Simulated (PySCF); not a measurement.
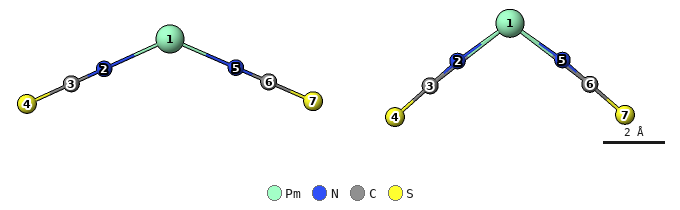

Two geometries of PmC₂N₂S₂ (charge +1), drawn at one scale. One is the start of a relaxation, the other its converged end. The picture is a ball-and-stick view, seen face on.

Theory: RKS PBE0, Pm lcecp-1-SVP with ECP50, N def2-SVP, C def2-SVP, S def2-SVP; non-relativistic Hamiltonian with scalar-relativistic core potentials; density fitting (PySCF 2.14.0). (symmetry kept (C2v))

### Which geometry has the lower energy?

The right one is the relaxed one. The largest moves after the best rigid fit, 1.03 Å, are those of S4 and S7. By element the largest moves are S 1.03 Å, C 0.63 Å, Pm 0.52 Å, N 0.51 Å. Among the contacts that change: Pm1–N2 2.390 → 2.134 Å, Pm1–C3 3.580 → 3.350 Å, C3–S4 1.610 → 1.555 Å, N2–C3 1.190 → 1.220 Å. Bond angles that change, for instance: N2–Pm1–N5 131.8° → 108.9°, Pm1–N5–C6 180.0° → 173.5°. The energy falls by 1.098 eV in 16 geometry steps. The largest force component goes from 4.3 to 0.017 eV/Å.

The PySCF run behind this (7 atoms in its input) took 1.9 min of wall time on 2 threads of Arm Neoverse V1. The host was shared, so the time is rough.
